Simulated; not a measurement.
System: BeAs, space group Pm-3m (No. 221), 2 atoms in the cell.

Space group Pm-3m (No. 221). a = 3.088 Å, b = 3.088 Å, c = 3.088 Å, α = 90.00°, β = 90.00°, γ = 90.00°
```tsv
atom	site	symmetry	x	y	z
Be	1a	m-3m	0.0000	0.0000	0.0000
As	1b	m-3m	0.5000	0.5000	0.5000
```

Computed with an electronic-structure code: DFT with PBE, PAW plane waves, no spin polarisation, 11×11×11 k mesh.

What will the band structure look like? The path is Γ–X–M–Γ–R–X–R–M.

A metal: 5 bands cross the Fermi level along this path. Bands cross the Fermi level on every line of the path. At X the nearest levels lie 7.74 eV below and 2.38 eV above the Fermi level.

The structure was built from a prototype or by substitution, so it need not be a known phase.

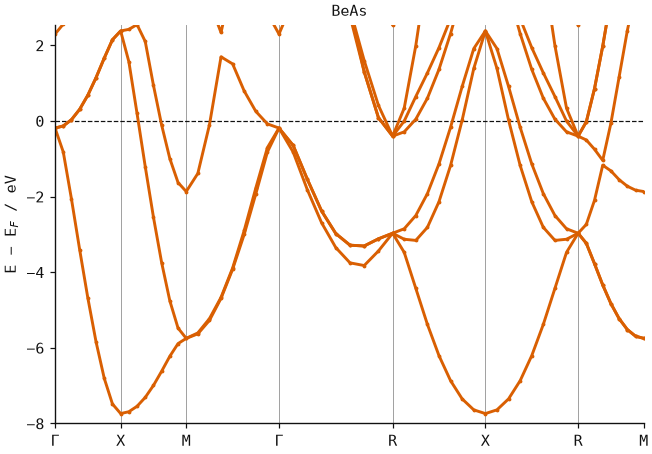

Band structure. Energies are counted from the Fermi level. The path runs straight from each named point to the next.

Timing: the run behind this (2 atoms in its input) needed 18 s (wall time) on one thread (processor not recorded). The program was a development build.
